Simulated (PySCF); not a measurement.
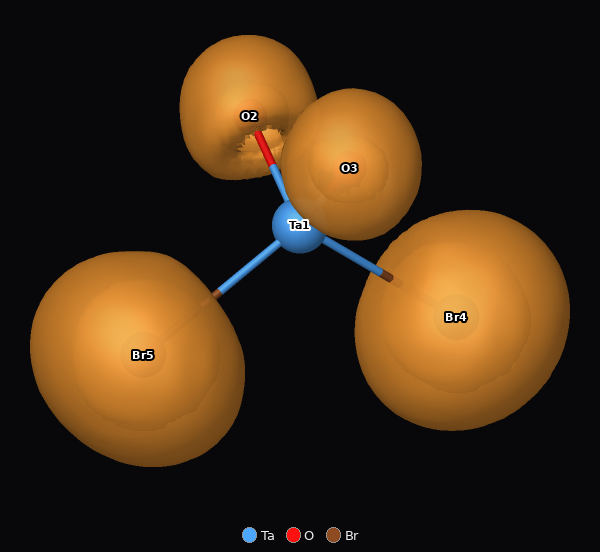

Br₂O₂Ta (charge −1). Isosurface of the electron localisation function at 0.75 (orange), seen at a tilt. Only the valence region is drawn (cores and ρ < 0.01 e/Å³ removed).

Core potentials replace the inner electrons of Ta.

These are results of PySCF, RKS PBE, Ta def2-SVP with ECP60, O def2-SVP, Br def2-SVP; non-relativistic Hamiltonian with scalar-relativistic core potentials where named; density fitting, not measurements.

Input file:

```
mol = gto.M(atom='''
Ta     0.00000     0.00000     0.45520
O      0.99944     0.99944     1.51735
O     -0.99944    -0.99944     1.51735
Br     1.51459    -1.51459    -0.95091
Br    -1.51459     1.51459    -0.95091''',
    basis={'Ta': 'def2-SVP', 'O': 'def2-SVP', 'Br': 'def2-SVP'},
    ecp={'Ta': 'def2-SVP'},
    charge=-1, spin=0)
mf = dft.RKS(mol, xc='PBE')
mf.grids.atom_grid = (75, 302)  # f atoms: at least (60, 302), unpruned
mf = mf.density_fit()  # Ta def2-universal-JKFIT, O def2-universal-JKFIT, Br def2-universal-JKFIT
mf.conv_tol = 1e-09; mf.max_cycle = 55
mf.kernel(dm0)
```

Launched as:

```sh
OMP_NUM_THREADS=2 python run.py
```

Q: Where are the electrons localised?

A: The ELF exceeds this value in two regions wrapped around Br (the valence shell of each) and two regions wrapped around O (the valence shell of each).

Values along some short contacts:
Ta–O (1.77 Å): the ELF peaks at about 0.80 in the valence shell of O, 0.5 Å from its nucleus, and drops to about 0.30 between the two atoms. Ta–Br (2.56 Å): the ELF peaks at about 0.80 in the valence shell of Br, 1.0 Å from its nucleus, and is about 0.45 at the midpoint.

Time and hardware: the PySCF run behind this (5 atoms in its input) took 17 s on 2 threads of Arm Neoverse V1. The host was shared, so the time is rough.
